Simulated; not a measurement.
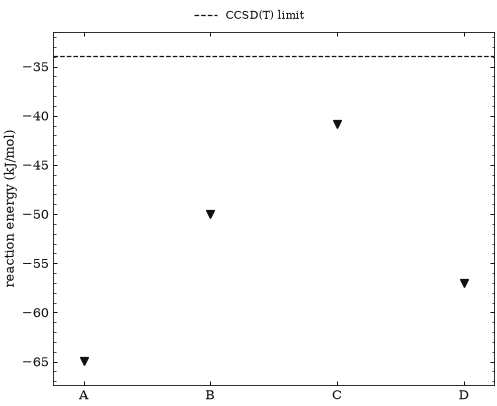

Electronic reaction energy of BGeSiH₇O (O[SiH2][BH][GeH3]) + CH₅FO₂Si (CO[SiH](O)F) → CH₇FGeO₂Si (CO[SiH](F)[O][GeH3]) + BSiH₅O (B[SiH2]O) (SMILES in brackets) at several levels (functionals in def2-TZVPP unless a basis is named), isolated molecules at PBE0-D4 triple-zeta geometries, minima by their frequencies, no zero-point or thermal terms. The line is frozen-core CCSD(T) at the basis limit (MP2 extrapolated from triple and quadruple zeta, plus CCSD(T) less MP2 in a smaller set). The distance of SCS-MP2/def2-TZVPP and SCS-MP2/def2-SVP to the limit includes basis error. The limit lies 4.8 kJ/mol from CCSD(T)/def2-TZVPP, so the line itself is uncertain by a part of that.

> The letters stand for HF/def2-TZVPP, SCS-MP2/def2-SVP, SCS-MP2/def2-TZVPP and ωB97X-V. Which is which?

A: HF/def2-TZVPP (−64.9 kJ/mol); B: SCS-MP2/def2-TZVPP (−50.0 kJ/mol); C: ωB97X-V (−40.8 kJ/mol); D: SCS-MP2/def2-SVP (−57.0 kJ/mol).

Caveats: no scalar relativity up to krypton; outer-core shells are correlated without core-valence functions, which makes the correlated values less sure; one conformer of each flexible molecule.
